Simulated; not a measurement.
# Bond angles in 40SiO₂–31B₂O₃–14Al₂O₃–14K₂O (mol %) glass

A 40SiO₂–31B₂O₃–14Al₂O₃–14K₂O (mol %) glass at 2.32 g/cm³. The cell comes from a melt at 3000 K, run with Guillot and Sator's pair potential (2007) with the boron terms of Wang and co-workers (2018) and cooled to 300 K at 100 K/ps, and the energy was minimised.

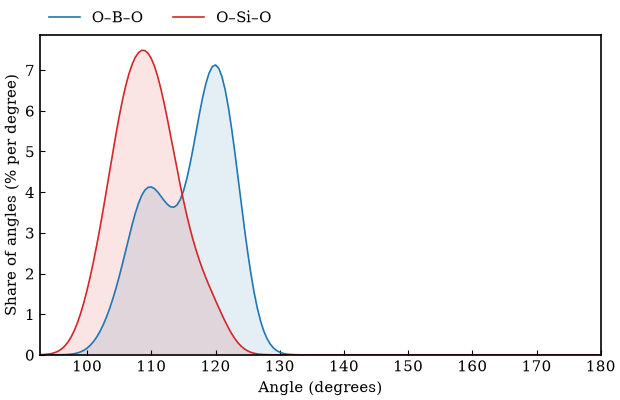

The O–B–O angles average 116.0° with a standard deviation of 5.6°; 17 of the 22 B atoms have three neighbours and 5 four, counted to 1.9 Å. The O–Si–O angles average 109.4° with a standard deviation of 4.7°; nearly all Si atoms have four neighbours. The curves are smoothed by 2.5°.

Values given without a source come from calculations.

Run time: 44 s on 4 threads of Arm Neoverse V2, shared host (SCF and DOS, PBE, K10Al10Si14B22O81, 137 atoms, k-mesh 1×1×1, cutoff 420 eV).
